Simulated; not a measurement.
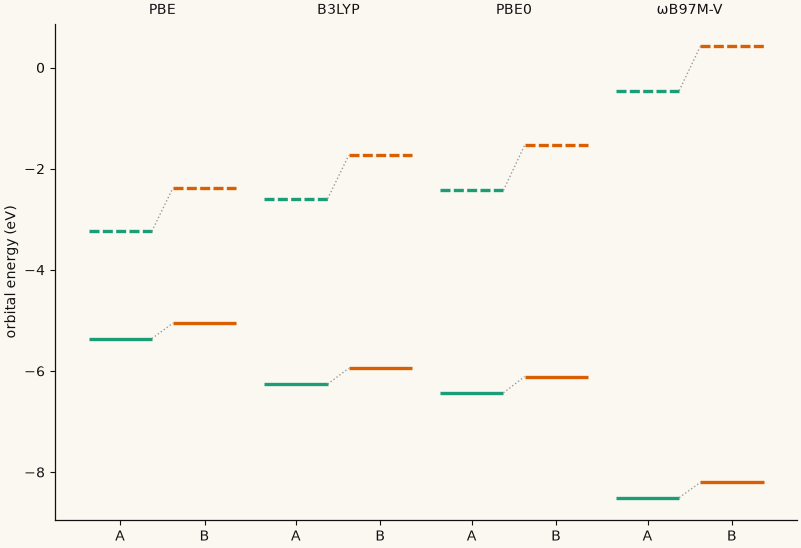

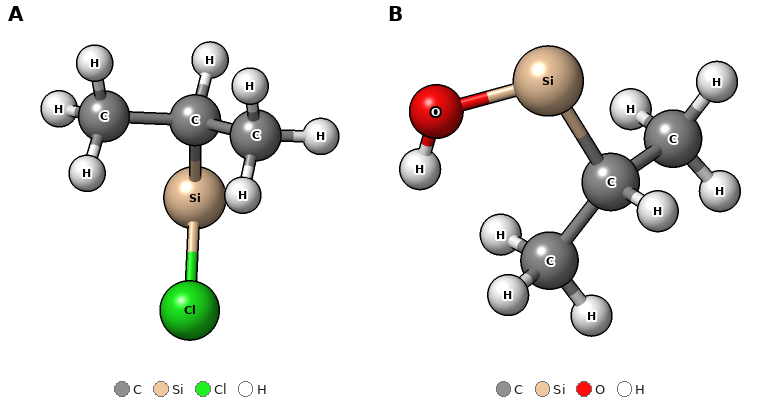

One change: A, C₃H₇ClSi (SMILES CC(C)[Si]Cl), becomes B, C₃H₈OSi (SMILES CC(C)[Si]O). Cl on Si is replaced by OH. HOMO (solid) and LUMO (dashed) computed in def2-TZVPP at PBE0-D4/def2-TZVP geometries, both minima by their frequencies, gas phase. Empty levels above zero depend strongly on the basis.

Question: What does the change do to HOMO and LUMO?

Answer: PBE: the HOMO rises by 0.31 eV, the LUMO rises by 0.86 eV, and the separation goes from 2.12 to 2.67 eV. B3LYP: the HOMO rises by 0.31 eV, the LUMO rises by 0.86 eV, and the separation goes from 3.66 to 4.21 eV. PBE0: the HOMO rises by 0.32 eV, the LUMO rises by 0.89 eV, and the separation goes from 4.01 to 4.57 eV. ωB97M-V: the HOMO rises by 0.30 eV, the LUMO rises by 0.87 eV, and the separation goes from 8.05 to 8.62 eV.

Question: Do the functionals agree on the effect?

Answer: They agree on the direction for both levels; the HOMO shift lies between 0.30 and 0.32 eV and the LUMO shift between 0.86 and 0.89 eV, while the separations themselves differ by up to 5.9 eV between functionals.

Note: one conformer of each flexible molecule.
